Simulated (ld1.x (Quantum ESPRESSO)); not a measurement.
# Pseudopotential generation, with input and output: Nb

- system: niobium (Nb, Z = 41), core [Kr], reference valence 4d3 5s2 5p0, valence charge 5.
- method: PAW potential, PBEsol, scalar-relativistic, made with ld1.x (Quantum ESPRESSO) 7.5

**Input file**
```
 &input
   title='Nb', zed=41., rel=1, dft='PBESOL', iswitch=3,
   config='[Kr] 4d3 5s2 5p0',
   nld=3, rlderiv=3.95, eminld=-2.0, emaxld=5.0, deld=0.02
 /
 &inputp
   pseudotype=3, lpaw=.true., tm=.true., lloc=-1, rcloc=2.95,
   nlcc=.false.,
   which_augfun='PSQ', rmatch_augfun=1.85,
   file_pseudopw='Nb.UPF', file_wfcaegen='ae.wfc', file_wfcncgen='nc.wfc', file_beta='beta', file_chi='chi', file_wfcusgen='us.wfc'
 /
6
5S  1  0   2.00   0.00  2.05  2.50  0.0
5S  1  0   0.00   1.40  2.05  2.50  0.0
5P  2  1   0.00   0.00  2.90  3.65  0.0
5P  2  1   0.00   2.80  2.90  3.65  0.0
4D  3  2   3.00   0.00  1.80  2.45  0.0
4D  3  2   0.00   0.15  1.80  2.45  0.0
 &test
   configts(1)='4d3 5s2 5p0'
 /
```

Run as:
```bash
ld1.x < Nb.in > Nb.out
```

**Log**
```
     Program LD1 v.7.5
     --------------------------- All-electron run ----------------------------

     Nb
     scalar relativistic calculation

     atomic number is 41.00
     dft =PBESOL   lsd =0 sic =0 latt =0  beta=0.20 tr2=1.0E-14
     Exchange-correlation= PBESOL
                           (   1   4  10   8   0   0   0)
     mesh =1227 r(mesh) = 100.62774 a.u. xmin = -7.00 dx = 0.01250
     1 Ry =  13.60569312 eV, c = 137.03599908

     n l     nl                  e(Ry)          e(Ha)          e(eV)
     1 0     1S 1( 2.00)     -1381.6983      -690.8491    -18798.9624
     2 0     2S 1( 2.00)      -193.4464       -96.7232     -2631.9718
     2 1     2P 1( 6.00)      -172.7871       -86.3936     -2350.8887
     3 0     3S 1( 2.00)       -32.4147       -16.2074      -441.0251
     3 1     3P 1( 6.00)       -25.6636       -12.8318      -349.1710
     4 0     4S 1( 2.00)        -4.4670        -2.2335       -60.7770
     4 1     4P 1( 6.00)        -2.7034        -1.3517       -36.7811
     3 2     3D 1(10.00)       -14.6198        -7.3099      -198.9120
     4 2     4D 1( 3.00)        -0.3416        -0.1708        -4.6474
     5 0     5S 1( 2.00)        -0.3465        -0.1733        -4.7147
     5 1     5P 1( 0.00)        -0.1061        -0.0530        -1.4432

     final scf error:  8.3E-15 reached in  26 iterations

     Etot =   -7635.036365 Ry,   -3817.518183 Ha, -103879.961767 eV

     Ekin =    7860.698072 Ry,    3930.349036 Ha,  106950.245695 eV
     Encl =  -18392.030443 Ry,   -9196.015222 Ha, -250236.322121 eV
     Eh   =    3129.117475 Ry,    1564.558738 Ha,   42573.812112 eV
     Exc  =    -232.821469 Ry,    -116.410734 Ha,   -3167.697453 eV

     normalization and overlap integrals

     s(1S/1S) =  1.000000  <r> =   0.0361  <r2> =    0.0018  r(max) =   0.0235
     s(2S/2S) =  1.000000  <r> =   0.1581  <r2> =    0.0295  r(max) =   0.1335
     s(2P/2P) =  1.000000  <r> =   0.1378  <r2> =    0.0232  r(max) =   0.1066
     s(3S/3S) =  1.000000  <r> =   0.4435  <r2> =    0.2255  r(max) =   0.3961
     s(3P/3P) =  1.000000  <r> =   0.4461  <r2> =    0.2318  r(max) =   0.3912
     s(4S/4S) =  1.000000  <r> =   1.1549  <r2> =    1.5127  r(max) =   1.0242
     s(4P/4P) =  1.000000  <r> =   1.2943  <r2> =    1.9229  r(max) =   1.1179
     s(3D/3D) =  1.000000  <r> =   0.4331  <r2> =    0.2263  r(max) =   0.3325
     s(4D/4D) =  1.000000  <r> =   2.0489  <r2> =    5.2218  r(max) =   1.4717
     s(5S/5S) =  1.000000  <r> =   3.5355  <r2> =   14.2941  r(max) =   2.9637
     s(5P/5P) =  1.000000  <r> =   4.9272  <r2> =   28.4298  r(max) =   3.9018

     ------------------------ End of All-electron run ------------------------

     --------------------- Generating PAW atomic setup --------------------

      Generating local potential from pseudized AE potential:
      Matching radius rcloc =   2.9500

      Local pseudo, rcloc= 2.964 Estimated cut-off energy=     2.77 Ry

      Computing core charge for PAW:

       r > 1.73 : true rho core
       r < 1.73 : rho core = a sin(br)/r    a=   3.82  b=   1.53

      Integrated core pseudo-charge :   5.74
      Wfc-us  5S rcutus= 2.488  Estimated cut-off energy=    19.39 Ry
      Wfc-us  5S rcutus= 2.488  Estimated cut-off energy=     9.02 Ry
      Wfc-us  5P rcutus= 3.620  Estimated cut-off energy=     5.62 Ry
      Wfc-us  5P rcutus= 3.620  Estimated cut-off energy=    12.67 Ry
      Wfc-us  4D rcutus= 2.426  Estimated cut-off energy=    19.66 Ry
      Wfc-us  4D rcutus= 2.426  Estimated cut-off energy=    23.33 Ry

     Required augmentation: PSQ   radius:    1.850000

     Q pseudized with Bessel functions
     Expected ecutrho=     118.2465 due to l1=  2   l2=  2

     Estimated PAW energy = -238.335223 Ryd

     The PAW screened D coefficients
    -0.49061    -0.46572     0.00000     0.00000     0.00000     0.00000
    -0.46572     0.36442     0.00000     0.00000     0.00000     0.00000
     0.00000     0.00000     0.14402     0.13845     0.00000     0.00000
     0.00000     0.00000     0.13845     0.42107     0.00000     0.00000
     0.00000     0.00000     0.00000     0.00000    -0.94438    -0.58291
     0.00000     0.00000     0.00000     0.00000    -0.58291    -0.35905

     The PAW descreened D coefficients (US)
    -2.55808     0.03125     0.00000     0.00000     0.00000     0.00000
     0.03125     0.61346     0.00000     0.00000     0.00000     0.00000
     0.00000     0.00000     0.16853     0.22772     0.00000     0.00000
     0.00000     0.00000     0.22772     0.77372     0.00000     0.00000
     0.00000     0.00000     0.00000     0.00000     0.12124     0.14584
     0.00000     0.00000     0.00000     0.00000     0.14584     0.13972

     ------------------- End of pseudopotential generation -------------------

     --------------------------- All-electron run ----------------------------

     Nb
     scalar relativistic calculation

     atomic number is 41.00
     dft = SLA  PW   PSX  PSC   lsd =0 sic =0 latt =0  beta=0.20 tr2=1.0E-14
     Exchange-correlation=  SLA  PW   PSX  PSC
                           (   1   4  10   8   0   0   0)
     mesh =1227 r(mesh) = 100.62774 a.u. xmin = -7.00 dx = 0.01250
     1 Ry =  13.60569312 eV, c = 137.03599908

     n l     nl                  e(Ry)          e(Ha)          e(eV)
     1 0     1S 1( 2.00)     -1381.6983      -690.8491    -18798.9624
     2 0     2S 1( 2.00)      -193.4464       -96.7232     -2631.9718
     2 1     2P 1( 6.00)      -172.7871       -86.3936     -2350.8887
     3 0     3S 1( 2.00)       -32.4147       -16.2074      -441.0251
     3 1     3P 1( 6.00)       -25.6636       -12.8318      -349.1710
     4 0     4S 1( 2.00)        -4.4670        -2.2335       -60.7770
     4 1     4P 1( 6.00)        -2.7034        -1.3517       -36.7811
     3 2     3D 1(10.00)       -14.6198        -7.3099      -198.9120
     4 2     4D 1( 3.00)        -0.3416        -0.1708        -4.6474
     5 0     5S 1( 2.00)        -0.3465        -0.1733        -4.7147
     5 1     5P 1( 0.00)        -0.1061        -0.0530        -1.4432

     final scf error:  8.3E-15 reached in  26 iterations

     Etot =   -7635.036365 Ry,   -3817.518183 Ha, -103879.961767 eV

     Ekin =    7860.698072 Ry,    3930.349036 Ha,  106950.245695 eV
     Encl =  -18392.030443 Ry,   -9196.015222 Ha, -250236.322121 eV
     Eh   =    3129.117475 Ry,    1564.558738 Ha,   42573.812112 eV
     Exc  =    -232.821469 Ry,    -116.410734 Ha,   -3167.697453 eV

     normalization and overlap integrals

     s(1S/1S) =  1.000000  <r> =   0.0361  <r2> =    0.0018  r(max) =   0.0235
     s(2S/2S) =  1.000000  <r> =   0.1581  <r2> =    0.0295  r(max) =   0.1335
     s(2P/2P) =  1.000000  <r> =   0.1378  <r2> =    0.0232  r(max) =   0.1066
     s(3S/3S) =  1.000000  <r> =   0.4435  <r2> =    0.2255  r(max) =   0.3961
     s(3P/3P) =  1.000000  <r> =   0.4461  <r2> =    0.2318  r(max) =   0.3912
     s(4S/4S) =  1.000000  <r> =   1.1549  <r2> =    1.5127  r(max) =   1.0242
     s(4P/4P) =  1.000000  <r> =   1.2943  <r2> =    1.9229  r(max) =   1.1179
     s(3D/3D) =  1.000000  <r> =   0.4331  <r2> =    0.2263  r(max) =   0.3325
     s(4D/4D) =  1.000000  <r> =   2.0489  <r2> =    5.2218  r(max) =   1.4717
     s(5S/5S) =  1.000000  <r> =   3.5355  <r2> =   14.2941  r(max) =   2.9637
     s(5P/5P) =  1.000000  <r> =   4.9272  <r2> =   28.4298  r(max) =   3.9018

     ------------------------ End of All-electron run ------------------------

     Computing logarithmic derivative in   3.92630

       Warning: n=1, l=0 expected 0 nodes, found 1
       Setting wfc to zero for this iteration
       (This warning will only be printed once per wavefunction)

       Zero norm: self consistency problem; state:  2 (l=  0, j=0.0)

 %%%%%%%%%%%%%%%%%%%%%%%%%%%%%%%%%%%%%%%%%%%%%%%%%%%%%%%%%%%%%%%%%%%%%%%%%%%%%%
     Error in routine new_paw_hamiltonian (1):
     negative rho
 %%%%%%%%%%%%%%%%%%%%%%%%%%%%%%%%%%%%%%%%%%%%%%%%%%%%%%%%%%%%%%%%%%%%%%%%%%%%%%

     stopping ...
```

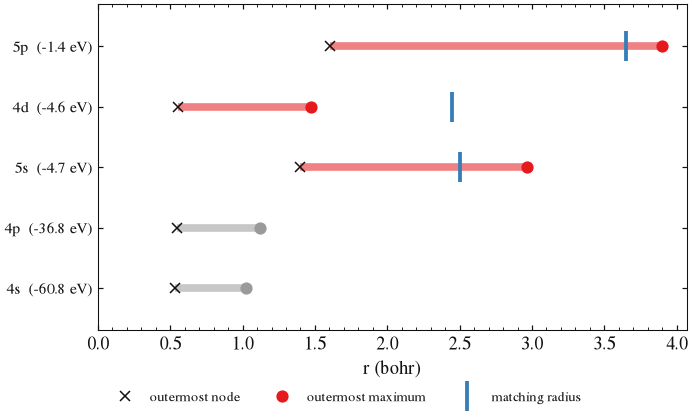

*Outer shells of the all-electron reference atom: each bar runs from the outermost node (or the nucleus) to the outermost maximum of u(r); the tick is the radius chosen for the pseudo-wave. Shells without a tick have no pseudo-wave of their own. Levels, nodes and maxima are from ld1.x, scalar-relativistic.*

- Radii against the shells: 5s: 2.50 bohr, between node and maximum; 4d: 2.45 bohr, outside the maximum; 5p: 3.65 bohr, between node and maximum.

**What the run reported**

| quantity | value |
| --- | --- |
| outcome | ended with an error |
| hardware | 1 CPU thread, shared host |
| wall time | 0.53 s |

**What went wrong**

The generator stopped with the message “new_paw_hamiltonian: negative rho”. In words: the spherical valence density built from the smooth waves and the augmentation charge turned negative at some radius.
